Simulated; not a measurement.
# GeH₅N···H₂O: what the fields show

Input

```
crystal:
  periodic: [false, false, false]
  atoms:
    - { symbol: Ge, position_ang: [0.446665, -0.377033, -0.410603] }
    - { symbol: O, position_ang: [-0.776641, -0.157781, 2.294814] }
    - { symbol: H, position_ang: [-1.275037, -0.235227, 3.109043] }
    - { symbol: H, position_ang: [1.146773, -0.352526, -1.793253] }
    - { symbol: H, position_ang: [0.548617, 1.005582, 0.229323] }
    - { symbol: H, position_ang: [-0.992062, -0.873388, -0.573635] }
    - { symbol: "N", position_ang: [1.307964, -1.605363, 0.744111] }
    - { symbol: H, position_ang: [1.13518, -2.572136, 0.48601] }
    - { symbol: H, position_ang: [2.313394, -1.47424, 0.797101] }
    - { symbol: H, position_ang: [-0.042054, -0.807988, 2.361689] }
basis:
  gaussian: { orbitals: def2-SVPD }
hamiltonian:
  xc: pbe0
  dispersion: d4
relax:
  f_tol: 0.03
  max_steps: 50
output:
  orbitals: {}
```

Command:

```sh
dft run input.yaml --threads 4 --pin off --max-ram 5120MiB --backend cpu --events-out ev --progress --plain --runs-dir out
```

The fields are those of the run's last geometry, not of the input's.

Method: RKS PBE0-D4/def2-SVPD.

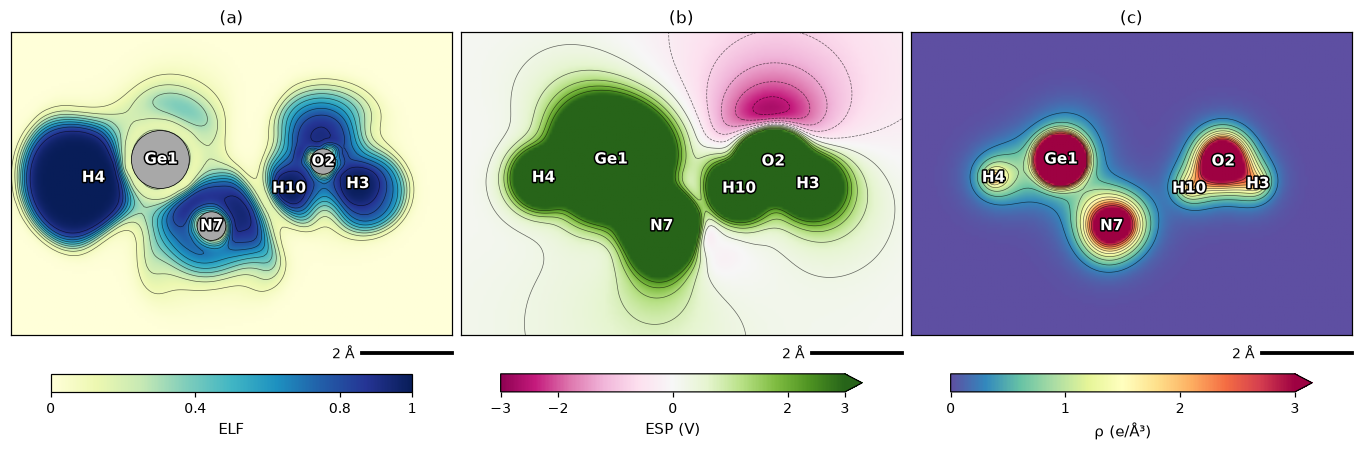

Figure 1. (a) ELF; (b) electrostatic potential; (c) electron density on the plane of atoms H4, Ge1 and N7. Grey discs cover the atomic cores in the ELF map.

Question: Interpret the plot.

Answer: Atoms in the plane: Ge, O, H and N.
N7···H10 (1.91 Å): the density falls to about 0.22 e/Å³ on the way; the ELF dips to about 0.15 between them: a closed-shell contact with the geometry of a hydrogen bond.
Ge–N (1.86 Å): ρ is about 0.91 e/Å³ halfway; the ELF peaks at about 0.90 in the valence shell of N, 0.7 Å from its nucleus, and is about 0.50 at the midpoint.
O–H (0.96 Å): the density is about 3.7 e/Å³ at the midpoint; the ELF climbs to about 1 towards the hydrogen, as it does in any bond to H: an ordinary covalent bond to hydrogen.
Ge–H (1.54 Å): ρ is about 1 e/Å³ halfway; the ELF climbs to about 1 towards the hydrogen.
The ELF also peaks beside O2, away from the bonds: lone-pair regions.
Outside the dense part of the complex the potential is most negative (−2.7 V) near O2.

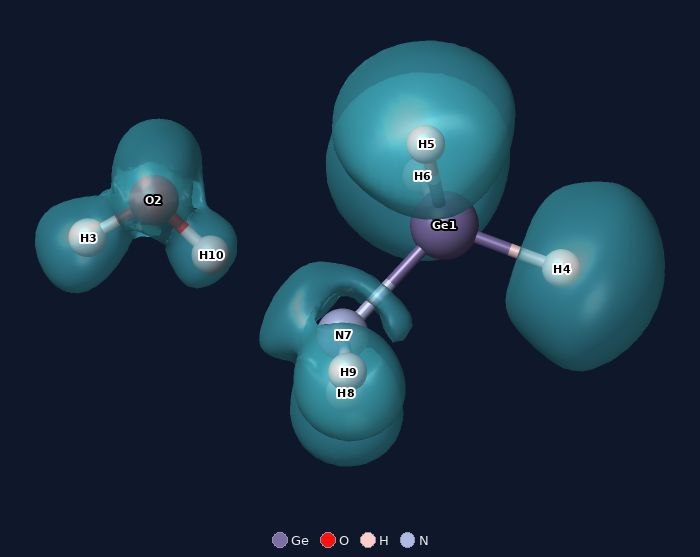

Figure 2. Isosurface of the ELF at 0.8 (cyan), seen across its widest extent. Only the valence region is drawn (cores and ρ < 0.01 e/Å³ removed).

Question: What do the ELF domains correspond to?

Answer: At this value the surface marks out three regions around hydrogen nuclei, one joined region spread over several atoms (H, N), in which their bonds and any lone pairs are merged and one joined region spread over several atoms (H, O), in which their bonds and any lone pairs are merged.

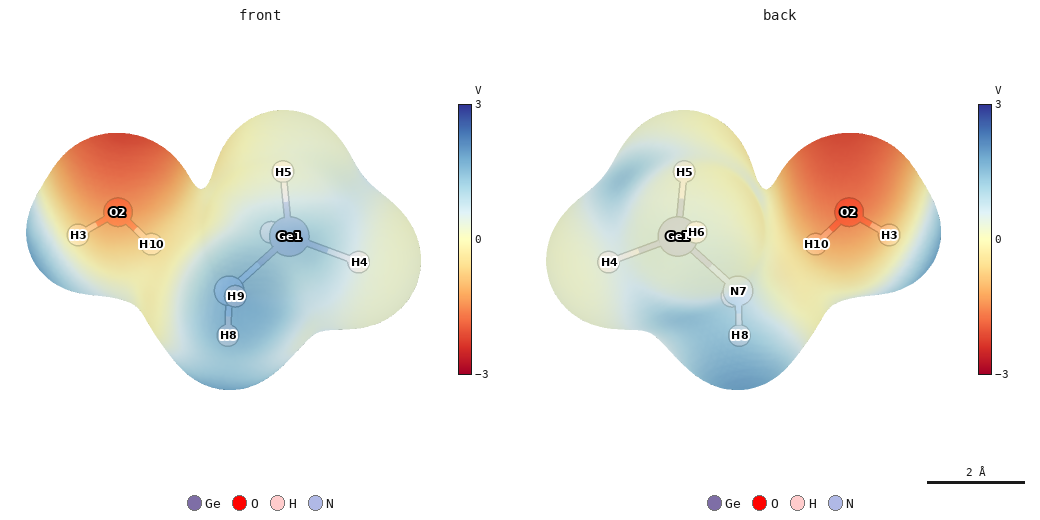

Figure 3. The molecular electrostatic potential painted on the density surface at 0.002 e/bohr³, seen from the front and from behind; the colour scale runs from red (negative) to blue (positive).

Question: Where is the surface potential most negative and most positive?

Answer: The most negative region (about −2.1 V) lies over O2, the most positive (about +1.9 V) over H8 and H9. O2 is a likely acceptor of a hydrogen bond.

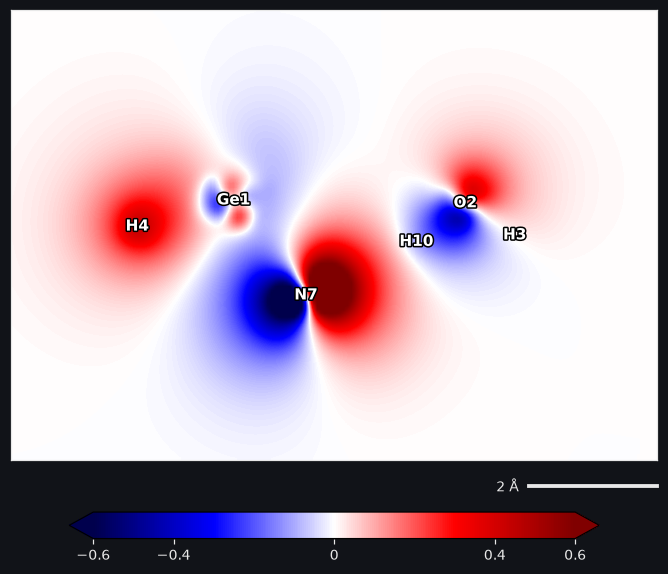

Figure 4. The HOMO on the plane of atoms H4, Ge1 and N7 (values in Å⁻³ᐟ²; the overall sign is arbitrary).

Question: What is the character of this orbital?

Answer: Its weight (Hirshfeld) is mainly on N7 (about 55 %), Ge1 (about 10 %), H4 (about 10 %) and O2 (about 10 %). Its energy is −7.90 eV.

Run time: the PBE0-D4/def2-SVPD relaxation behind this (10 atoms in its input) took 26 s (wall time) on 4 threads of Intel Xeon at 2.6 GHz (Ice Lake), with a peak memory of 0.39 GiB. The host was shared, and the program was a development build.
